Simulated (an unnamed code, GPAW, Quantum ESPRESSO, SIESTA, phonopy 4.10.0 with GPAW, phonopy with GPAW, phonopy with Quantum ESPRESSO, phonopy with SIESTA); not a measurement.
# CdAgCl3 (Pm-3m): modes at Γ in several programs, part 2 of 3

Wanted: relaxed cell and Γ modes of CdAgCl3 (Pm-3m), from more than one program.

Quantum ESPRESSO 7.5; DFT PBE, plane waves, GBRV ultrasoft pseudopotentials (first level; the others are named where they enter).

So far, highest optical zone-centre mode (no LO-TO term) (cm⁻¹): step 5 (force constants by phonopy, Quantum ESPRESSO PBE (own cell)) 266.

The structure was built from a prototype and need not be the compound's stable phase.

## 8. Force constants by phonopy, GPAW PBE (own cell)

Level of this step: DFT PBE, scalar-relativistic, plane waves, GPAW PAW setups (phonopy 4.10.0 with GPAW).

File phonons.py:

```python
import numpy as np
import phonopy

ph = phonopy.load('phonopy_disp.yaml', produce_fc=False, is_nac=False)
f = np.load('forces.npy')
ph.forces = f - f.mean(axis=1, keepdims=True)
ph.produce_force_constants()
ph.symmetrize_force_constants()
ph.run_qpoints([[0, 0, 0]])
print('THz', np.round(ph.qpoints.frequencies[0], 3))
ph.set_irreps([0, 0, 0], degeneracy_tolerance=0.05)
ph.show_irreps()
```

Started as:

```console
> python phonons.py
```

What it wrote:

```text
THz [-2.542 -2.542 -2.542 -2.222 -2.222 -2.222 -0.     0.     0.     1.63
  1.63   1.63   7.834  7.834  7.834]

-------------------------------
  Irreducible representations
-------------------------------
q-point: [0. 0. 0.]
Point group: m-3m
Point group at q-point: m-3m

Original rotation matrices:

     1         2         3         4         5         6
 --------  --------  --------  --------  --------  --------
  1  0  0  -1  0  0   0 -1  0   0  1  0  -1  0  0   1  0  0
  0  1  0   0 -1  0   1  0  0  -1  0  0   0 -1  0   0  1  0
  0  0  1   0  0 -1   0  0  1   0  0 -1   0  0  1   0  0 -1

     7         8         9        10        11        12
 --------  --------  --------  --------  --------  --------
  0  1  0   0 -1  0   1  0  0  -1  0  0   0 -1  0   0  1  0
 -1  0  0   1  0  0   0 -1  0   0  1  0  -1  0  0   1  0  0
  0  0  1   0  0 -1   0  0 -1   0  0  1   0  0 -1   0  0  1

    13        14        15        16        17        18
 --------  --------  --------  --------  --------  --------
 -1  0  0   1  0  0   0  1  0   0 -1  0   0  0  1   0  0 -1
  0  1  0   0 -1  0   1  0  0  -1  0  0   1  0  0  -1  0  0
  0  0 -1   0  0  1   0  0 -1   0  0  1   0  1  0   0 -1  0

    19        20        21        22        23        24
 --------  --------  --------  --------  --------  --------
  0  0  1   0  0 -1   0  0  1   0  0 -1   0  0  1   0  0 -1
  0 -1  0   0  1  0  -1  0  0   1  0  0   0  1  0   0 -1  0
  1  0  0  -1  0  0   0 -1  0   0  1  0  -1  0  0   1  0  0

    25        26        27        28        29        30
 --------  --------  --------  --------  --------  --------
  0  0 -1   0  0  1   0  0 -1   0  0  1   0  0 -1   0  0  1
  1  0  0  -1  0  0   0 -1  0   0  1  0  -1  0  0   1  0  0
  0 -1  0   0  1  0  -1  0  0   1  0  0   0  1  0   0 -1  0

    31        32        33        34        35        36
 --------  --------  --------  --------  --------  --------
  0  0 -1   0  0  1   0  1  0   0 -1  0   1  0  0  -1  0  0
[...]
37        38        39        40        41        42
 --------  --------  --------  --------  --------  --------
[...]
43        44        45        46        47        48
 --------  --------  --------  --------  --------  --------
[...]
Transformation matrix:

 1.000  0.000  0.000
 0.000  1.000  0.000
 0.000  0.000  1.000

Rotation matrices after transformation matrix:

     E         i        C4        S4       C4^2       sgh
 --------  --------  --------  --------  --------  --------
[...]
C4        S4       C4^2       sgh       C2        sgd
 --------  --------  --------  --------  --------  --------
[...]
C4^2       sgh       C2        sgd       C3        S6
 --------  --------  --------  --------  --------  --------
[...]
C2        sgd       C3        S6        C4        S4
 --------  --------  --------  --------  --------  --------
[...]
C3        S6        C2        sgd       C3        S6
 --------  --------  --------  --------  --------  --------
[...]
C4        S4        C3        S6        C4        S4
 --------  --------  --------  --------  --------  --------
[...]
0  1  0   0 -1  0   0  0  1   0  0 -1   0  0  1   0  0 -1
  1  0  0  -1  0  0   1  0  0  -1  0  0   0 -1  0   0  1  0

    C3        S6        C2        sgd       C3        S6
 --------  --------  --------  --------  --------  --------
  0 -1  0   0  1  0  -1  0  0   1  0  0   0 -1  0   0  1  0
  0  0  1   0  0 -1   0  0  1   0  0 -1   0  0 -1   0  0  1
 -1  0  0   1  0  0   0  1  0   0 -1  0   1  0  0  -1  0  0

    C2        sgd       C3        S6        C4        S4
 --------  --------  --------  --------  --------  --------
 -1  0  0   1  0  0   0  1  0   0 -1  0   1  0  0  -1  0  0
  0  0 -1   0  0  1   0  0 -1   0  0  1   0  0 -1   0  0  1
  0 -1  0   0  1  0  -1  0  0   1  0  0   0  1  0   0 -1  0

Character table:

  1 (  -2.542): T1u
    ( 3,   0.0) ( 3, 180.0) ( 1,   0.0) ( 1, 180.0) ( 1, 180.0) ( 1,   0.0)
    ( 1,   0.0) ( 1, 180.0) ( 1, 180.0) ( 1,   0.0) ( 1, 180.0) ( 1,   0.0)
    ( 1, 180.0) ( 1,   0.0) ( 1, 180.0) ( 1,   0.0) ( 0,   0.0) ( 0,   0.0)
    ( 1, 180.0) ( 1,   0.0) ( 0,   0.0) ( 0,   0.0) ( 1,   0.0) ( 1, 180.0)
    ( 0,   0.0) ( 0,   0.0) ( 1, 180.0) ( 1,   0.0) ( 0,   0.0) ( 0,   0.0)
    ( 1,   0.0) ( 1, 180.0) ( 0,   0.0) ( 0,   0.0) ( 1,   0.0) ( 1, 180.0)
    ( 0,   0.0) ( 0,   0.0) ( 1, 180.0) ( 1,   0.0) ( 0,   0.0) ( 0,   0.0)
    ( 1, 180.0) ( 1,   0.0) ( 0,   0.0) ( 0,   0.0) ( 1,   0.0) ( 1, 180.0)

  4 (  -2.222): T2u
    ( 3,   0.0) ( 3, 180.0) ( 1, 180.0) ( 1,   0.0) ( 1, 180.0) ( 1,   0.0)
    ( 1, 180.0) ( 1,   0.0) ( 1, 180.0) ( 1,   0.0) ( 1,   0.0) ( 1, 180.0)
    ( 1, 180.0) ( 1,   0.0) ( 1,   0.0) ( 1, 180.0) ( 0,   0.0) ( 0,   0.0)
    ( 1,   0.0) ( 1, 180.0) ( 0,   0.0) ( 0,   0.0) ( 1, 180.0) ( 1,   0.0)
    ( 0,   0.0) ( 0,   0.0) ( 1,   0.0) ( 1, 180.0) ( 0,   0.0) ( 0,   0.0)
    ( 1, 180.0) ( 1,   0.0) ( 0,   0.0) ( 0,   0.0) ( 1, 180.0) ( 1,   0.0)
    ( 0,   0.0) ( 0,   0.0) ( 1,   0.0) ( 1, 180.0) ( 0,   0.0) ( 0,   0.0)
    ( 1,   0.0) ( 1, 180.0) ( 0,   0.0) ( 0,   0.0) ( 1, 180.0) ( 1,   0.0)

  7 (  -0.000): T1u
[...]
10 (   1.630): T1u
[...]
13 (   7.834): T1u
    ( 3,   0.0) ( 3, 180.0) ( 1,   0.0) ( 1, 180.0) ( 1, 180.0) ( 1,   0.0)
    ( 1,   0.0) ( 1, 180.0) ( 1, 180.0) ( 1,   0.0) ( 1, 180.0) ( 1,   0.0)
    ( 1, 180.0) ( 1,   0.0) ( 1, 180.0) ( 1,   0.0) ( 0,   0.0) ( 0,   0.0)
    ( 1, 180.0) ( 1,   0.0) ( 0,   0.0) ( 0,   0.0) ( 1,   0.0) ( 1, 180.0)
    ( 0,   0.0) ( 0,   0.0) ( 1, 180.0) ( 1,   0.0) ( 0,   0.0) ( 0,   0.0)
    ( 1,   0.0) ( 1, 180.0) ( 0,   0.0) ( 0,   0.0) ( 1,   0.0) ( 1, 180.0)
    ( 0,   0.0) ( 0,   0.0) ( 1, 180.0) ( 1,   0.0) ( 0,   0.0) ( 0,   0.0)
    ( 1, 180.0) ( 1,   0.0) ( 0,   0.0) ( 0,   0.0) ( 1,   0.0) ( 1, 180.0)
```

Numbers from this step:

- highest optical zone-centre mode (no LO-TO term): 261.3 cm⁻¹
- lowest optical zone-centre mode: -84.79 cm⁻¹

No LO-TO term; unit eigenvectors of the mass-weighted matrix. The modes at Γ (shares of kinetic energy by element, %) (negative means imaginary):

```csv
mode,frequency (cm⁻¹),symmetry,Ag %,Cd %,Cl %
1,-84.8,T1u,48,0,51
2,-84.8,T1u,48,0,51
3,-84.8,T1u,48,0,51
4,-74.1,T2u,0,0,100
5,-74.1,T2u,0,0,100
6,-74.1,T2u,0,0,100
7,0.0,T1u,33,34,33
8,0.0,T1u,33,34,33
9,0.0,T1u,33,34,33
10,54.4,T1u,18,53,28
11,54.4,T1u,18,53,28
12,54.4,T1u,18,53,28
13,261.3,T1u,0,12,88
14,261.3,T1u,0,12,88
15,261.3,T1u,0,12,88
```

The highest optical mode goes from 266 cm⁻¹ in the first level to 261 cm⁻¹ in its own cell, of the same volume.

## 9. The two compared: Quantum ESPRESSO PBE GBRV ultrasoft 40 (own cell) and GPAW PBE 600 (own cell)

Both runs label their modes, so like is set beside like.

Worked out from the results:

| Item | Value |
| --- | --- |
| root-mean-square difference | 2.7 cm⁻¹ |
| largest difference | 4.96 cm⁻¹ |

Optical modes, paired by symmetry label. Frequencies side by side, by row:

```csv
q (reciprocal lattice),mode,Quantum ESPRESSO PBE GBRV ultrasoft 40 (own cell) (cm⁻¹),GPAW PBE 600 (own cell) (cm⁻¹)
0 0 0,1,-85.04,-84.79
0 0 0,2,-85.04,-84.79
0 0 0,3,-85.04,-84.79
0 0 0,4,-76.05,-74.12
0 0 0,5,-76.05,-74.12
0 0 0,6,-76.05,-74.12
0 0 0,10,53.5,54.36
0 0 0,11,53.5,54.36
0 0 0,12,53.5,54.36
0 0 0,13,266.3,261.3
0 0 0,14,266.3,261.3
0 0 0,15,266.3,261.3
```

The largest difference on the solved modes is 5.0 cm⁻¹, 1.9 % of the first level's highest frequency, on a mode that goes from 266 to 261 cm⁻¹.

## 10. Displaced cells, GPAW PBE szp(dzp)

Atomic orbitals (szp(dzp)) on a grid make a smaller and less complete basis than plane waves.

This step: DFT PBE, scalar-relativistic, numerical atomic orbitals (szp(dzp)), GPAW PAW setups (GPAW 26.7.0).

File forces.py:

```python
import os
import numpy as np
from ase.io import read, write
from gpaw import GPAW, FermiDirac
from glob import glob
from ase.parallel import parprint, world

def calculator(label):
    return GPAW(mode='lcao', basis='szp(dzp)', h=0.14, xc='PBE', kpts={'size': (6, 6, 6), 'gamma': True},
                occupations=FermiDirac(0.01), convergence={'density': 1e-7}, maxiter=200, txt=label + '.txt')

forces = []
for name in sorted(glob('POSCAR-*')):
    atoms = read(name, format='vasp')
    atoms.calc = calculator(name.replace('POSCAR', 'disp'))
    forces.append(atoms.get_forces())
    parprint(name, 'energy', round(atoms.get_potential_energy(), 6), 'eV  largest force', round(float(abs(forces[-1]).max()), 5), 'eV/A', flush=True)
if world.rank == 0:
    np.save('forces.npy', np.array(forces))
```

File POSCAR:

```
Ag Cd Cl
 1.0000000000000000
     5.1672944999999988    0.0000000000000000    0.0000000000000000
     0.0000000000000000    5.1672944999999988    0.0000000000000000
     0.0000000000000000    0.0000000000000000    5.1672944999999988
 Ag  Cd  Cl 
   1   1   3
Direct
  0.0000000000000000  0.0000000000000000  0.0000000000000000
  0.5000000000000000  0.5000000000000000  0.5000000000000000
  0.5000000000000000  0.5000000000000000  0.0000000000000000
  0.5000000000000000  0.0000000000000000  0.5000000000000000
  0.0000000000000000  0.5000000000000000  0.5000000000000000
```

File displace.py:

```python
import phonopy
from phonopy.interface.calculator import read_crystal_structure, write_supercells_with_displacements

cell, info = read_crystal_structure('POSCAR', interface_mode='vasp')
ph = phonopy.Phonopy(cell, supercell_matrix=[1, 1, 1], primitive_matrix='P')
ph.generate_displacements(distance=0.02)
write_supercells_with_displacements('vasp', ph.supercell, ph.supercells_with_displacements)
ph.save('phonopy_disp.yaml')
print(len(ph.supercells_with_displacements), 'displaced supercells of', len(ph.supercell), 'atoms')
```

Started as:

```console
> python displace.py
> mpirun -n 4 gpaw python forces.py
```

What it wrote:

```text
POSCAR-001 energy -9.678986 eV  largest force 0.03223 eV/A
POSCAR-002 energy -9.677701 eV  largest force 0.11614 eV/A
POSCAR-003 energy -9.678466 eV  largest force 0.10873 eV/A
```

Worked out from the results:

| Item | Value |
| --- | --- |
| net force left over, by displaced cell | 0.00356, 0.00254, 0.01133 eV/Å |

The largest force components lie between 0.032 and 0.12 eV/Å.

## 11. From forces to phonons, GPAW PBE szp(dzp)

phonons.py is that of step 8.

Started as:

```console
> python phonons.py
```

What it wrote:

```text
THz [-3.61  -3.61  -3.61  -3.282 -3.282 -3.282 -0.    -0.     0.     1.153
  1.153  1.153  8.093  8.093  8.093]

-------------------------------
  Irreducible representations
-------------------------------
q-point: [0. 0. 0.]
Point group: m-3m
Point group at q-point: m-3m

Original rotation matrices:

     1         2         3         4         5         6
 --------  --------  --------  --------  --------  --------
  1  0  0  -1  0  0   0 -1  0   0  1  0  -1  0  0   1  0  0
  0  1  0   0 -1  0   1  0  0  -1  0  0   0 -1  0   0  1  0
  0  0  1   0  0 -1   0  0  1   0  0 -1   0  0  1   0  0 -1

     7         8         9        10        11        12
 --------  --------  --------  --------  --------  --------
[...]
13        14        15        16        17        18
 --------  --------  --------  --------  --------  --------
[...]
37        38        39        40        41        42
[...]
43        44        45        46        47        48
[...]
Transformation matrix:

 1.000  0.000  0.000
 0.000  1.000  0.000
[...]
C2        sgd       C3        S6        C4        S4
[...]
C3        S6        C2        sgd       C3        S6
[...]
C4        S4        C3        S6        C4        S4
[...]
C3        S6        C2        sgd       C3        S6
 --------  --------  --------  --------  --------  --------
[...]
C2        sgd       C3        S6        C4        S4
 --------  --------  --------  --------  --------  --------
[...]
0  0 -1   0  0  1   0  0 -1   0  0  1   0  0 -1   0  0  1
  0 -1  0   0  1  0  -1  0  0   1  0  0   0  1  0   0 -1  0

Character table:

  1 (  -3.610): T2u
    ( 3,   0.0) ( 3, 180.0) ( 1, 180.0) ( 1,   0.0) ( 1, 180.0) ( 1,   0.0)
    ( 1, 180.0) ( 1,   0.0) ( 1, 180.0) ( 1,   0.0) ( 1,   0.0) ( 1, 180.0)
    ( 1, 180.0) ( 1,   0.0) ( 1,   0.0) ( 1, 180.0) ( 0,   0.0) ( 0,   0.0)
[...]
4 (  -3.282): T1u
[...]
7 (  -0.000): T1u
[...]
10 (   1.153): T1u
[...]
13 (   8.093): T1u
[...]
( 0,   0.0) ( 0,   0.0) ( 1, 180.0) ( 1,   0.0) ( 0,   0.0) ( 0,   0.0)
    ( 1, 180.0) ( 1,   0.0) ( 0,   0.0) ( 0,   0.0) ( 1,   0.0) ( 1, 180.0)
```

Worked out from the results:

| Item | Value |
| --- | --- |
| highest optical zone-centre mode (no LO-TO term) | 270.0 cm⁻¹ |
| lowest optical zone-centre mode | -120.4 cm⁻¹ |

No LO-TO term; unit eigenvectors of the mass-weighted matrix. The modes at Γ (shares of kinetic energy by element, %) (negative means imaginary):

```csv
mode,frequency (cm⁻¹),symmetry,Ag %,Cd %,Cl %
1,-120.4,T2u,0,0,100
2,-120.4,T2u,0,0,100
3,-120.4,T2u,0,0,100
4,-109.5,T1u,38,0,61
5,-109.5,T1u,38,0,61
6,-109.5,T1u,38,0,61
7,0.0,T1u,33,34,33
8,0.0,T1u,33,34,33
9,0.0,T1u,33,34,33
10,38.5,T1u,29,51,20
11,38.5,T1u,29,51,20
12,38.5,T1u,29,51,20
13,270.0,T1u,0,14,86
14,270.0,T1u,0,14,86
15,270.0,T1u,0,14,86
```

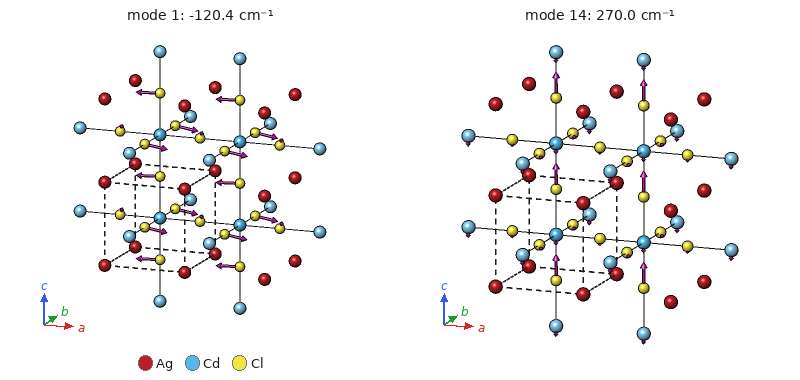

Displacement patterns of modes 1 and 14 at Γ; arrows are exaggerated. 2×1×2 cells are drawn. Some periodic images of atoms are drawn too.

The highest optical mode goes from 266 cm⁻¹ in the first level to 270 cm⁻¹ in the same cell.

## 12. The two compared: Quantum ESPRESSO PBE GBRV ultrasoft 40 (own cell) and GPAW PBE szp(dzp)

Numbers from this step:

* root-mean-square difference: 26.48 cm⁻¹
* largest difference: 44.36 cm⁻¹

Optical modes, paired by symmetry label. Frequencies side by side, by row:

```csv
q (reciprocal lattice),mode,Quantum ESPRESSO PBE GBRV ultrasoft 40 (own cell) (cm⁻¹),GPAW PBE szp(dzp) (cm⁻¹)
0 0 0,1,-85.04,-109.5
0 0 0,2,-85.04,-109.5
0 0 0,3,-85.04,-109.5
0 0 0,4,-76.05,-120.4
0 0 0,5,-76.05,-120.4
0 0 0,6,-76.05,-120.4
0 0 0,10,53.5,38.47
0 0 0,11,53.5,38.47
0 0 0,12,53.5,38.47
0 0 0,13,266.3,270
0 0 0,14,266.3,270
0 0 0,15,266.3,270
```

The largest difference on the solved modes is 44.4 cm⁻¹, 17 % of the first level's highest frequency, on a mode that goes from 76i to 120i cm⁻¹.

## 13. Forces on displaced atoms, SIESTA PBE DZP

Strictly confined atomic orbitals (DZP) keep the basis small; forces then carry an error of the basis and a ripple from the real-space grid.

This step: DFT PBE, numerical atomic orbitals (DZP), PseudoDojo norm-conserving pseudopotentials converted to PSML (SIESTA 5.4.2).

File forces.py:

```python
import os
import numpy as np
from ase.io import read, write
from ase.units import Rydberg
from ase.calculators.siesta import Siesta
from ase.calculators.siesta.parameters import Species
from glob import glob

def calculator(label):
    return Siesta(label='siesta', directory=label, command='mpirun -n 4 siesta < PREFIX.fdf > PREFIX.out', xc='PBE', basis_set='DZP',
                  energy_shift=0.005 * Rydberg, mesh_cutoff=800 * Rydberg, spin='non-polarized', pseudo_path=os.path.abspath('pseudo'), symlink_pseudos=True,
                  species=[Species(symbol=e, basis_set='DZP', pseudopotential=e + '.psml') for e in ['Ag', 'Cd', 'Cl']],
                  fdf_arguments={'kgrid.MonkhorstPack': ['6 0 0 0.0', '0 6 0 0.0', '0 0 6 0.0'], 'SCF.DM.Tolerance': 1e-6, 'MaxSCFIterations': 200, 'SCF.MustConverge': True,
                                 'ElectronicTemperature': '0.01 eV', 'SCF.Mixer.Weight': 0.2, 'SCF.Mixer.History': 8, 'Diag.ParallelOverK': True,
                                 'Grid.CellSampling': ['0.5 0.5 0.0', '0.5 0.0 0.5', '0.0 0.5 0.5']})

forces = []
for name in sorted(glob('POSCAR-*')):
    atoms = read(name, format='vasp')
    atoms.calc = calculator(name.replace('POSCAR', 'disp'))
    forces.append(atoms.get_forces())
    print(name, 'energy', round(atoms.get_potential_energy(), 6), 'eV  largest force', round(float(abs(forces[-1]).max()), 5), 'eV/A', flush=True)
np.save('forces.npy', np.array(forces))
```

POSCAR is that of step 10.

displace.py is that of step 10.

Started as:

```console
> python displace.py
> python forces.py
```

What it wrote:

```text
POSCAR-001 energy -10328.262478 eV  largest force 0.02316 eV/A
POSCAR-002 energy -10328.261385 eV  largest force 0.11417 eV/A
POSCAR-003 energy -10328.261462 eV  largest force 0.11784 eV/A
```

Worked out from the results:

* net force left over, by displaced cell: 6.00e-5, 9.00e-5, 2.00e-5 eV/Å

The largest force components lie between 0.023 and 0.12 eV/Å.

[end of part 2 of 3]

[Host names and launcher messages were left out of these logs when they were recorded.]

[Logs are printed without paths, hosts, clocks, repeated set-up lines and the standing remarks that a program may print on its own settings, such as how far it seeks lower states.]

[Hosts, paths, dates, database ids (printed as entryN), source tags and the programs' standing remarks are cut or masked in the printed files.]
